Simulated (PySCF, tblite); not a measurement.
# C2H11AlF4O7Si2Ti, an adsorbate on a surface model as drawn (Si site with back bonds O, O[Si](F)(F)F, O[Ti](O)(O)O): infrared bands, NMR shifts, interaction energy and electronic excitations, part 2 of 4

tblite 0.8.0 and PySCF 2.14.0. Atoms count from 0, parts from 1.

## (4) Nuclear shieldings: PBE0/pcSseg-1

The job: settings as JSON, then the geometry in Å.

```
{"job": {"kind": "nmr", "xc": "PBE0", "basis": "pcSseg-1"}, "charge": 0, "multiplicity": 1, "parts": [{"atoms": "0-25", "charge": 0, "multiplicity": 1}, {"atoms": "26-27", "charge": 0, "multiplicity": 1}]}
Si     0.480814     0.052767     1.051254
O     -0.032264     0.557664    -0.413391
O      1.818907    -0.885095     0.938947
Si     2.277546    -1.986476    -0.102386
F      3.240577    -1.349174    -1.197702
F     -1.225036    -4.062197    -0.774285
F      3.167279    -3.074469     0.631379
O     -0.755050    -0.890634     1.584405
Ti    -1.119756    -2.620836     0.230661
O      1.008708    -2.627755    -0.862222
O     -1.402619    -1.424951    -1.064946
O     -2.688599    -2.738287     0.951636
O      0.778969     1.378119     1.846945
Al     0.304855     2.551864     0.539529
C     -1.621861     2.920686     0.890487
C      1.996622     2.975275    -0.411087
H     -0.608096    -0.129018    -0.899488
H      1.047518    -3.509862    -1.246362
H     -2.246174    -1.261730    -1.496643
H     -3.170297    -3.568525     1.005423
H     -2.209626     1.999730     0.992027
H     -2.102493     3.532931     0.124932
H     -1.739157     3.463498     1.834696
H      2.493590     2.072594    -0.784359
H      1.882654     3.660627    -1.252685
H      2.702895     3.445542     0.281936
F     -0.075526    -3.331369     1.459527
H     -0.720777    -1.183179     2.501525
```

Method: GIAO PBE0/pcSseg-1 NMR shielding, non-relativistic, gas phase.

The log of the run:

```text
coarse grid: 121640 points
cycle   1  E = -2677.7856439373  dE =  2.500e+00  |g| = 2.199e+00  |ddm| = 5.277e+00
cycle   2  E = -2665.7137755505  dE =  1.207e+01  |g| = 9.198e+00  |ddm| = 4.244e+00
cycle   3  E = -2678.1690737619  dE = -1.246e+01  |g| = 1.633e+00  |ddm| = 3.497e+00
cycle   4  E = -2678.5719466909  dE = -4.029e-01  |g| = 5.287e-01  |ddm| = 1.250e+00
cycle   5  E = -2678.6152487776  dE = -4.330e-02  |g| = 1.779e-01  |ddm| = 3.033e-01
cycle   6  E = -2678.6205108193  dE = -5.262e-03  |g| = 4.384e-02  |ddm| = 1.209e-01
cycle   7  E = -2678.6207655209  dE = -2.547e-04  |g| = 2.323e-02  |ddm| = 3.264e-02
cycle   8  E = -2678.6208541471  dE = -8.863e-05  |g| = 3.415e-03  |ddm| = 1.387e-02
cycle   9  E = -2678.6208559678  dE = -1.821e-06  |g| = 1.666e-03  |ddm| = 2.974e-03
final grid: 255376 points
cycle  10  E = -2678.6208916840  dE =  3.295e-07  |g| = 2.883e-03  |ddm| = 4.308e-03
cycle  11  E = -2678.6208887547  dE =  2.929e-06  |g| = 5.099e-03  |ddm| = 4.511e-03
cycle  12  E = -2678.6208930270  dE = -4.272e-06  |g| = 3.981e-04  |ddm| = 2.885e-03
cycle  13  E = -2678.6208930532  dE = -2.620e-08  |g| = 4.947e-05  |ddm| = 2.265e-04
cycle  14  E = -2678.6208930535  dE = -3.256e-10  |g| = 2.518e-05  |ddm| = 4.711e-05
converged SCF energy = -2678.6208930535

GIAO shielding tensors (ppm)
atom      isotropic    diamagn.    paramagn.     s11        s22        s33       span
  0 Si     426.625     886.937    -460.312    394.726    398.256    486.892     92.166
  1 O      229.497     402.273    -172.776    192.387    233.924    262.180     69.793
  2 O      238.626     402.042    -163.416    208.527    221.331    286.022     77.495
  3 Si     444.156     879.762    -435.605    431.694    435.769    465.007     33.314
  4 F      330.099     467.855    -137.756    287.845    295.329    407.124    119.279
  5 F      -81.828     480.314    -562.141   -337.987   -221.744    314.249    652.236
  6 F      334.153     463.836    -129.683    294.672    296.317    411.470    116.797
  7 O      240.102     395.519    -155.416    207.169    247.143    265.994     58.825
  8 Ti     -17.232    1602.106   -1619.338   -255.447     54.867    148.883    404.330
  9 O      270.028     394.727    -124.699    243.760    258.916    307.408     63.648
 10 O       62.179     400.941    -338.762   -161.448    104.435    243.551    404.999
 11 O      -75.788     394.141    -469.929   -437.701   -101.883    312.220    749.921
 12 O      217.576     396.605    -179.029    186.667    198.598    267.463     80.796
 13 Al     384.928     799.466    -414.538    284.200    319.697    550.885    266.685
 14 C      192.253     251.019     -58.766    182.157    193.034    201.569     19.413
 15 C      192.883     250.784     -57.901    183.721    193.022    201.904     18.183
 16 H       19.515      31.981     -12.466      6.657      9.775     42.113     35.457
 17 H       28.087      29.550      -1.463     19.963     21.909     42.390     22.427
 18 H       24.843      33.774      -8.931     21.389     24.433     28.707      7.318
 19 H       22.577      29.857      -7.280     14.105     23.944     29.682     15.577
 20 H       31.523      33.930      -2.407     26.060     31.471     37.039     10.979
 21 H       32.033      29.474       2.559     27.678     28.294     40.127     12.449
 22 H       31.703      27.986       3.717     27.256     28.381     39.472     12.216
 23 H       31.377      33.665      -2.288     25.431     30.909     37.790     12.359
 24 H       32.027      28.875       3.152     27.556     28.173     40.351     12.794
 25 H       31.685      27.761       3.924     27.320     28.437     39.300     11.980
 26 F      -23.479     484.528    -508.007   -220.225   -130.202    279.990    500.215
 27 H       27.943      32.673      -4.731     21.465     22.274     40.088     18.623

== part 1 alone, relaxed ==
coarse grid: 113872 points
cycle   1  E = -2577.4087190500  dE =  2.618e+00  |g| = 2.170e+00  |ddm| = 5.250e+00
cycle   2  E = -2567.8625810343  dE =  9.546e+00  |g| = 8.199e+00  |ddm| = 4.267e+00
cycle   3  E = -2577.7632657256  dE = -9.901e+00  |g| = 1.589e+00  |ddm| = 3.530e+00
cycle   4  E = -2578.1888628147  dE = -4.256e-01  |g| = 4.463e-01  |ddm| = 1.359e+00
cycle   5  E = -2578.2186907073  dE = -2.983e-02  |g| = 1.714e-01  |ddm| = 2.637e-01
cycle   6  E = -2578.2240075427  dE = -5.317e-03  |g| = 3.569e-02  |ddm| = 1.199e-01
cycle   7  E = -2578.2241838164  dE = -1.763e-04  |g| = 1.911e-02  |ddm| = 3.129e-02
cycle   8  E = -2578.2242433197  dE = -5.950e-05  |g| = 3.630e-03  |ddm| = 1.240e-02
cycle   9  E = -2578.2242451789  dE = -1.859e-06  |g| = 1.784e-03  |ddm| = 3.457e-03
final grid: 238400 points
cycle  10  E = -2578.2243060711  dE =  6.651e-07  |g| = 3.196e-03  |ddm| = 5.060e-03
cycle  11  E = -2578.2243019827  dE =  4.088e-06  |g| = 5.785e-03  |ddm| = 5.704e-03
cycle  12  E = -2578.2243078279  dE = -5.845e-06  |g| = 3.729e-04  |ddm| = 3.682e-03
cycle  13  E = -2578.2243078508  dE = -2.295e-08  |g| = 5.529e-05  |ddm| = 2.353e-04
cycle  14  E = -2578.2243078513  dE = -5.011e-10  |g| = 2.340e-05  |ddm| = 5.262e-05
converged SCF energy = -2578.2243078513

GIAO shielding tensors (ppm)
atom      isotropic    diamagn.    paramagn.     s11        s22        s33       span
  0 Si     431.956     886.780    -454.824    372.305    410.777    512.786    140.481
  1 O      232.229     400.799    -168.570    206.179    239.342    251.167     44.988
  2 O      238.582     399.706    -161.125    212.009    220.701    283.034     71.026
  3 Si     451.755     877.485    -425.730    415.520    436.892    502.854     87.334
  4 F      335.693     467.209    -131.516    297.239    299.370    410.470    113.230
  5 F      318.470     475.620    -157.150    278.906    302.986    373.518     94.612
  6 F      334.659     463.883    -129.224    292.540    300.439    410.998    118.458
  7 O      -31.416     405.734    -437.151   -164.760    -97.539    168.050    332.810
  8 Ti    -163.112    1610.194   -1773.306   -241.814   -205.682    -41.840    199.975
  9 O       45.333     402.784    -357.450   -164.758     58.584    242.173    406.930
 10 O      -18.260     397.647    -415.907   -319.316    -21.612    286.149    605.465
 11 O      -23.617     399.147    -422.764   -347.987    -40.489    317.625    665.612
 12 O      218.626     396.040    -177.414    181.277    209.254    265.346     84.068
 13 Al     389.384     799.359    -409.975    299.168    320.928    548.056    248.887
 14 C      190.508     252.952     -62.445    180.249    190.896    200.377     20.127
 15 C      193.478     249.285     -55.807    185.038    194.045    201.351     16.312
 16 H       26.045      36.504     -10.459     16.226     21.992     39.917     23.691
 17 H       25.300      34.117      -8.817     20.746     25.675     29.478      8.732
 18 H       23.576      31.780      -8.204     17.728     24.485     28.516     10.789
 19 H       23.809      33.539      -9.730     16.421     23.680     31.326     14.905
 20 H       30.932      35.052      -4.120     25.212     30.517     37.068     11.857
 21 H       31.985      29.241       2.744     27.623     28.200     40.132     12.509
 22 H       31.572      29.712       1.860     27.189     28.815     38.712     11.523
 23 H       31.439      31.880      -0.441     26.129     30.876     37.310     11.181
 24 H       32.028      28.984       3.043     27.677     28.631     39.775     12.098
 25 H       31.902      26.713       5.190     27.482     28.331     39.894     12.412

== part 2 alone, relaxed ==
coarse grid: 1712 points
cycle   1  E = -100.2866054554  dE = -4.704e-02  |g| = 4.925e-01  |ddm| = 8.624e-01
cycle   2  E = -100.2714494801  dE =  1.516e-02  |g| = 6.275e-01  |ddm| = 4.911e-01
cycle   3  E = -100.3250468578  dE = -5.360e-02  |g| = 1.864e-02  |ddm| = 2.541e-01
cycle   4  E = -100.3250971287  dE = -5.027e-05  |g| = 3.379e-03  |ddm| = 8.876e-03
cycle   5  E = -100.3250985358  dE = -1.407e-06  |g| = 6.973e-05  |ddm| = 1.263e-03
final grid: 16976 points
cycle   6  E = -100.3344747873  dE = -9.157e-06  |g| = 2.975e-03  |ddm| = 6.110e-03
cycle   7  E = -100.3344742243  dE =  5.631e-07  |g| = 3.658e-03  |ddm| = 2.584e-03
cycle   8  E = -100.3344759708  dE = -1.747e-06  |g| = 3.094e-05  |ddm| = 1.411e-03
cycle   9  E = -100.3344759710  dE = -1.835e-10  |g| = 6.177e-06  |ddm| = 2.099e-05
converged SCF energy = -100.3344759710

GIAO shielding tensors (ppm)
atom      isotropic    diamagn.    paramagn.     s11        s22        s33       span
  0 F      404.798     465.023     -60.226    366.134    366.134    482.126    115.992
  1 H       28.811      28.843      -0.032     21.748     21.748     42.938     21.189
```

Wall time 10 min (1 thread of AMD EPYC 7R43, shared host); peak memory 2.9 GiB.

The references, computed at this level on geometries of the same kind, shield at (ppm): 1H TMS 31.72, 13C TMS 186.9, 29Si TMS 349.2, 19F CFCl3 170.9, 17O H2O 336.1, 27Al AlH4- 490.0. Their shielding less the atom's gives the shift. The references are single molecules in the gas phase, so shifts against H2O, NH3, PH3, H3PO4 or CFCl3 are not on the usual liquid scales and can be off by tens of ppm. Shifts against hydride references such as AlH4− lie on their own scale. Each atom is listed at this fixed geometry, with no averaging over motion; a spectrum would average atoms that exchange fast.

| atoms | σ (ppm) | δ (ppm) |
| --- | --- | --- |
| C14 | 192.3 | -5.3 |
| C15 | 192.9 | -6.0 |
| H16 | 19.52 | 12.20 |
| H19 | 22.58 | 9.14 |
| H18 | 24.84 | 6.87 |
| H27 | 27.94 | 3.77 |
| H17 | 28.09 | 3.63 |
| H23 | 31.38 | 0.34 |
| H20 | 31.52 | 0.19 |
| H25 | 31.69 | 0.03 |
| H22 | 31.70 | 0.01 |
| H24 | 32.03 | -0.31 |
| H21 | 32.03 | -0.32 |
| Si0 | 426.6 | -77.5 |
| Si3 | 444.2 | -95.0 |
| O11 | -75.8 | 411.9 |
| O10 | 62.2 | 273.9 |
| O12 | 217.6 | 118.5 |
| O1 | 229.5 | 106.6 |
| O2 | 238.6 | 97.5 |
| O7 | 240.1 | 96.0 |
| O9 | 270.0 | 66.1 |
| F5 | -81.8 | 252.8 |
| F26 | -23.5 | 194.4 |
| F4 | 330.1 | -159.2 |
| F6 | 334.2 | -163.2 |
| Ti8 | -17 | – |
| Al13 | 384.9 | 105.0 |

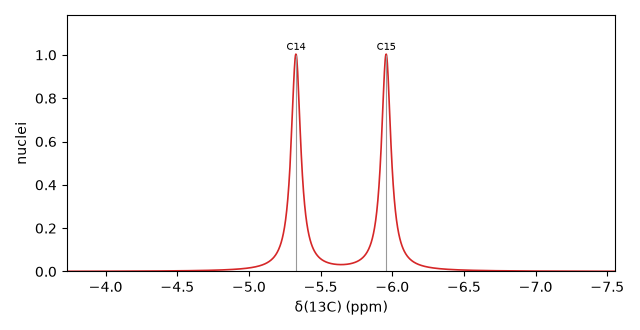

13C lines at the computed shifts, without couplings. Lines are broadened to a width of 0.08 ppm (Lorentzian).

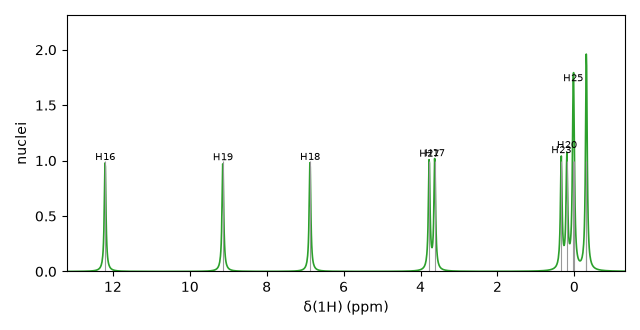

1H lines at the computed shifts, without couplings. Lines are broadened to a width of 0.05 ppm (Lorentzian).

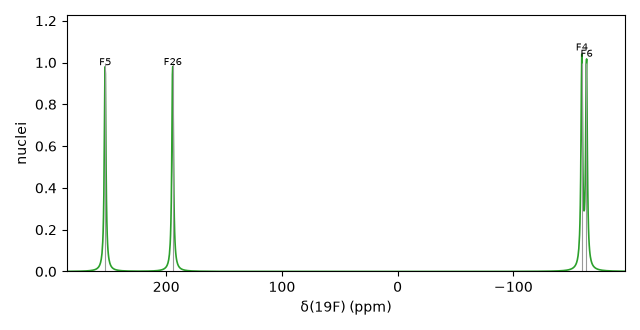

19F lines at the computed shifts, without couplings. Lines are broadened to a width of 2 ppm (Lorentzian).

Charges from the same density, by scheme (e):

| atoms | Mulliken | IAO | Hirshfeld | ESP fit |
| --- | --- | --- | --- | --- |
| Si0 | 1.44 | 1.68 | 0.55 | 1.07 |
| O1 | -0.67 | -0.78 | -0.26 | -0.72 |
| O2 | -0.70 | -0.86 | -0.29 | -0.50 |
| Si3 | 1.44 | 1.86 | 0.62 | 1.11 |
| F4 | -0.39 | -0.52 | -0.19 | -0.32 |
| F5 | -0.46 | -0.47 | -0.26 | -0.41 |
| F6 | -0.39 | -0.51 | -0.19 | -0.31 |
| O7 | -0.62 | -0.75 | -0.22 | -0.68 |
| Ti8 | 1.55 | 1.54 | 0.64 | 1.24 |
| O9 | -0.60 | -0.78 | -0.23 | -0.70 |
| O10 | -0.70 | -0.72 | -0.29 | -0.80 |
| O11 | -0.57 | -0.65 | -0.32 | -0.71 |
| O12 | -0.73 | -0.92 | -0.39 | -0.72 |
| Al13 | 1.07 | 1.12 | 0.56 | 1.22 |
| C14 | -0.72 | -0.78 | -0.28 | -1.01 |
| C15 | -0.72 | -0.78 | -0.27 | -0.99 |
| F26 | -0.48 | -0.50 | -0.28 | -0.43 |

Mulliken charges:

Si0 1.44; O1 -0.67; O2 -0.70; Si3 1.44; F4 -0.39; F5 -0.46; F6 -0.39; O7 -0.62; Ti8 1.55; O9 -0.60; O10 -0.70; O11 -0.57; O12 -0.73; Al13 1.07; C14 -0.72; C15 -0.72; H16 0.31; H17 0.31; H18 0.27; H19 0.27; H20 0.14; H21 0.12; H22 0.14; H23 0.15; H24 0.13; H25 0.14; F26 -0.48; H27 0.30

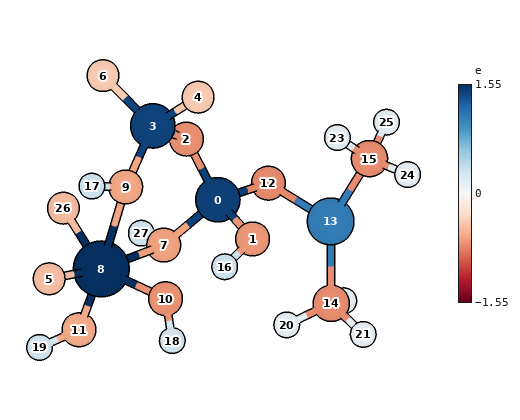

Mulliken charges, as colours on the atoms.

Mayer bond orders: Si0–O1 0.86, Si0–O2 0.85, O2–Si3 1.03, Si3–F4 0.99, Si3–F6 1.00, Si0–O7 0.81, O7–Ti8 0.22, Ti8–O9 0.15, Ti8–O10 0.71, Ti8–O11 1.06, Si0–O12 1.24, O12–Al13 0.68, Al13–C14 0.89, Al13–C15 0.90, Si3–O9 0.94, F5–Ti8 0.88, Ti8–F26 0.82.

(Part 2 of 4 ends here.)
